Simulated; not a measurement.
# Converging the field response of a SrTiO3 (001), SrO faces film, part 3 of 3

Aim: a convergence study of the equivalent conductor thickness of a SrTiO3 (001), SrO faces film, with the cost of each setting.

Plane-wave DFT, PBE, built-in PAW (the session's first sound run).

So far, equivalent conductor thickness p/(ε₀AE) (Å): step 2 (run, setting first choice, PBE) 9.33; step 16 (single point, box 25.8 Å (run 3), PBE) 9.45; step 17 (run, box 25.8 Å (run 9), PBE) 9.33; step 18 (run, box 25.8 Å (run 10), PBE) 9.33; step 19 (LDA) 9.27.

### 20. Single point, box 25.8 Å (run 4)

This step: plane-wave DFT, r2SCAN, built-in PAW.

The input, input.yaml:

```yaml
crystal:
  lattice:
    - [3.905, 0.0, 0.0]
    - [0.0, 3.905, 0.0]
    - [0.0, 0.0, 25.81]
  atoms:
    - { symbol: Sr, position: [0.0, 0.0, 0.3487020535] }
    - { symbol: O, position: [0.5, 0.5, 0.3487020535] }
    - { symbol: Ti, position: [0.5, 0.5, 0.4243510267] }
    - { symbol: O, position: [0.0, 0.5, 0.4243510267] }
    - { symbol: O, position: [0.5, 0.0, 0.4243510267] }
    - { symbol: Sr, position: [0.0, 0.0, 0.5] }
    - { symbol: O, position: [0.5, 0.5, 0.5] }
    - { symbol: Ti, position: [0.5, 0.5, 0.5756489733] }
    - { symbol: O, position: [0.0, 0.5, 0.5756489733] }
    - { symbol: O, position: [0.5, 0.0, 0.5756489733] }
    - { symbol: Sr, position: [0.0, 0.0, 0.6512979465] }
    - { symbol: O, position: [0.5, 0.5, 0.6512979465] }
kpoints:
  mp_grid: { grid: [8, 8, 1] }
hamiltonian:
  xc: r2scan
scf:
  occupations: { method: fixed }
  convergence: { dr2_threshold: 1.0e-10 }
efield:
  axis: 3
  dipole_correction: true
  ramp_position: 0.97
  ramp_width: 0.06
  amplitude: 0.1
output:
  write_potential: true
  write_density: true
  volumetric_format: npy
```

Launch:

```console
dft run input.yaml --threads 4 --pin off --max-ram 6144MiB --backend cpu --events-out ev --progress --plain --runs-dir out
```

Numbers of over 12 decimals in the logs are rounded to 6 here.

Log:

```text
[...]
Crystal: 12 atoms, lattice volume = 393.577 Å³
Basis set: ecut = 500 eV, 9935 PW (Γ), exchange–correlation on 120×120×768 points (64 copies of the dense FFT grid, shifted against one another)
Bands: 60, of which v1, the nominal top of the filled ones, is band 48 counted from 1 (47 counted from 0)
Symmetry: 8 space group operations
k-points: 15 of 64
[...]
k-point 0: bands = [... 44 lower, 1.2199, 1.2199, 1.4985, 1.4985, 3.9458, 4.2204, 4.3249, 4.4700, ... 8 higher]
  k-point 1: bands = [... 44 lower, 1.0826, 1.0859, 1.3817, 1.4150, 4.0817, 4.5390, 4.5911, 4.6279, ... 8 higher]
  k-point 2: bands = [... 44 lower, 0.8853, 1.2629, 1.3213, 1.4259, 4.4931, 4.8640, 4.9821, 5.2124, ... 8 higher]
  k-point 14: bands = [... 44 lower, 1.6582, 1.6582, 1.7308, 1.8096, 6.2567, 6.2567, 6.5634, 6.5634, ... 8 higher]
[key lines of the parts left out:]
SCF converged after 13 iterations
Free energy (F): -19675.016952 eV
Fermi energy:    1.809626 eV
Dipole field:    D = 0.035107 V/Å  (p = 0.076358 e·Å, saw-weighted, corrected)
```

Elapsed: 25 s, on 4 threads of Arm Neoverse V2, shared host; peak memory 1.7 GiB; 98 s of CPU time.

The dipole corresponds to a conductor 9.061 Å thick, -2.88 % from the first choice, at 1.6 times its CPU time.

### 21. Single point, box 25.8 Å (run 5)

This step: plane-wave DFT, PBE, norm-conserving.

input.yaml: that of step 20 with these lines changed.

```diff
@@ -21,3 +21,4 @@
 hamiltonian:
-  xc: r2scan
+  xc: pbe
+  pseudopotentials: { kind: nc }
 scf:
```

Log:

```text
[...]
Crystal: 12 atoms, lattice volume = 393.577 Å³
Basis set: ecut = 1240 eV, 38997 PW (Γ)
Bands: 60, of which v1, the nominal top of the filled ones, is band 48 counted from 1 (47 counted from 0)
Symmetry: 8 space group operations
k-points: 15 of 64
[...]
k-point 0: bands = [... 44 lower, 1.4554, 1.4554, 1.7303, 1.7303, 3.7536, 4.0585, 4.1630, 4.2063, ... 8 higher]
  k-point 1: bands = [... 44 lower, 1.3114, 1.3142, 1.6036, 1.6459, 3.8851, 4.3238, 4.3909, 4.4765, ... 8 higher]
  k-point 2: bands = [... 44 lower, 1.1197, 1.4966, 1.5492, 1.6514, 4.2837, 4.7044, 4.7174, 5.0769, ... 8 higher]
  k-point 14: bands = [... 44 lower, 1.8704, 1.8704, 1.9494, 2.0231, 6.1137, 6.1137, 6.3975, 6.3975, ... 8 higher]
[key lines of the parts left out:]
SCF converged after 17 iterations
Free energy (F): -9299.338123 eV
Fermi energy:    2.023112 eV
Dipole field:    D = 0.036108 V/Å  (p = 0.078537 e·Å, saw-weighted, corrected)
```

It took 74 s on 4 threads; peak memory 3.4 GiB; 4.9 min of CPU time.

The dipole corresponds to a conductor 9.320 Å thick, -0.11 % from the first choice, at 4.9 times its CPU time.

### 22. Single point, box 25.8 Å (run 6)

This step: plane-wave DFT, PBE, JTH PAW.

input.yaml: that of step 21 with these lines changed.

```diff
@@ -22,3 +22,3 @@
   xc: pbe
-  pseudopotentials: { kind: nc }
+  pseudopotentials: { kind: paw, source: jth }
 scf:
```

Log:

```text
[...]
k-point 0: bands = [... 44 lower, 1.4587, 1.4587, 1.7325, 1.7325, 3.7468, 4.0465, 4.1505, 4.2003, ... 8 higher]
  k-point 1: bands = [... 44 lower, 1.3129, 1.3143, 1.6025, 1.6477, 3.8782, 4.3176, 4.3796, 4.4647, ... 8 higher]
  k-point 2: bands = [... 44 lower, 1.1169, 1.4986, 1.5451, 1.6500, 4.2768, 4.6980, 4.7069, 5.0665, ... 8 higher]
  k-point 14: bands = [... 44 lower, 1.8660, 1.8660, 1.9459, 2.0191, 6.1041, 6.1041, 6.3881, 6.3881, ... 8 higher]
[key lines of the parts left out:]
SCF converged after 17 iterations
Free energy (F): -19611.712008 eV
Fermi energy:    2.019129 eV
Dipole field:    D = 0.036172 V/Å  (p = 0.078675 e·Å, saw-weighted, corrected)
```

Wall time 79 s (4 threads); peak memory 4.3 GiB.

The dipole corresponds to a conductor 9.336 Å thick, +0.07 % from the first choice, at 5.3 times its CPU time.

### 23. Side by side

Times are for 4 threads of Arm Neoverse V2, shared host. The runs compared:

| no. | setting | equivalent conductor thickness p/(ε₀AE) (Å) | time | memory (GiB) |
| --- | --- | --- | --- | --- |
| 1 | first choice | 9.330 | 15 s | 0.98 |
| 2 | cutoff 250 eV | 9.344 | 6.5 s | 0.60 |
| 3 | cutoff 330 eV | 9.345 | 9.3 s | 0.77 |
| 4 | cutoff 600 eV | 9.331 | 24 s | 1.5 |
| 5 | mesh 1x1 | 11.75 | 1.4 s | 0.40 |
| 6 | mesh 2x2 | 9.638 | 2.2 s | 0.64 |
| 7 | mesh 4x4 | 9.332 | 5.8 s | 0.73 |
| 8 | mesh 16x16 | 9.330 | 50 s | 1.5 |
| 9 | vacuum 10 Å | 9.278 | 9.9 s | 0.75 |
| 10 | vacuum 14 Å | 9.327 | 13 s | 0.87 |
| 11 | vacuum 26 Å | 9.332 | 20 s | 1.2 |
| 12 | field 0.005 V/Å | 9.333 | 14 s | 0.99 |
| 13 | field 0.03 V/Å | 9.326 | 15 s | 0.99 |
| 14 | field 0.3 V/Å | 9.367 | 15 s | 0.98 |
| 15 | SCF threshold 1e-04 eV | 9.448 | 13 s | 0.98 |
| 16 | SCF threshold 1e-06 eV | 9.326 | 14 s | 0.98 |
| 17 | SCF threshold 1e-08 eV | 9.331 | 14 s | 0.98 |
| 18 | LDA, built-in PAW (420 eV) | 9.273 | 15 s | 0.97 |
| 19 | r2SCAN, built-in PAW (500 eV) | 9.061 | 25 s | 1.7 |
| 20 | PBE, norm-conserving (1240 eV) | 9.320 | 74 s | 3.4 |
| 21 | PBE, JTH PAW (1380 eV) | 9.336 | 79 s | 4.3 |

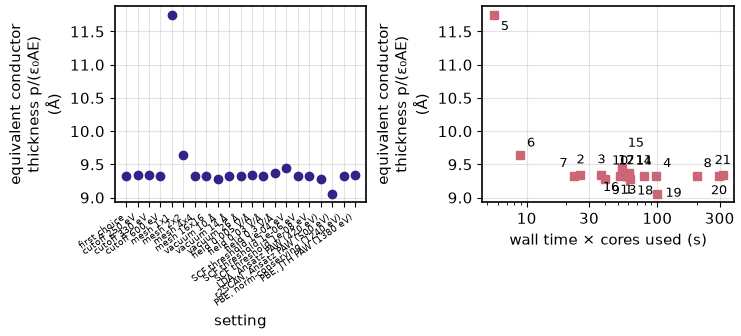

The series as plots; the last panel sets the first result against cost, with the runs numbered as in the table.

### 24. Summary of results

| Property | Result |
| --- | --- |
| equivalent conductor thickness, first choice | 9.330 Å |
| equivalent conductor thickness, cutoff 600 eV | 9.331 Å |
| equivalent conductor thickness, mesh 1x1 | 11.75 Å |
| equivalent conductor thickness, mesh 2x2 | 9.638 Å |
| equivalent conductor thickness, vacuum 26 Å | 9.332 Å |
| equivalent conductor thickness, SCF threshold 1e-04 eV | 9.448 Å |
| equivalent conductor thickness, LDA, built-in PAW (420 eV) | 9.273 Å |
| equivalent conductor thickness, r2SCAN, built-in PAW (500 eV) | 9.061 Å |

The first choice gives 9.33 Å. Numerical settings off by more than 1 % against it: mesh 1x1 (+25.9 %), mesh 2x2 (+3.3 %) and SCF threshold 1e-04 eV (+1.3 %). The cheapest single change that stays within 0.5 % is mesh 4x4, at 37 % of the CPU time. Functionals and files move it by -0.6 % (LDA, built-in PAW (420 eV)), -2.9 % (r2SCAN, built-in PAW (500 eV)), -0.1 % (PBE, norm-conserving (1240 eV)) and +0.1 % (PBE, JTH PAW (1380 eV)). The film is symmetric and its atoms are held, so the dipole is the electronic response to the field alone. Times of a few seconds on a shared host rank the settings only roughly. In 1 run of the series (vacuum 10 Å) the program warns that electrons reach the sawtooth's ramp, which makes dipole and work function less sure.

[Logs are printed without paths, hosts, clocks, repeated set-up lines and the standing remarks that a program may print on its own settings, such as how far it seeks lower states.]

[Hosts, paths, dates, database ids (printed as entryN), source tags and the programs' standing remarks are cut or masked in the printed files.]

[Maps of the electrostatic potential energy from the program leave out the sawtooth potential of an applied field or a dipole correction, so their vacuum need not be flat; planar profiles and work functions include it.]
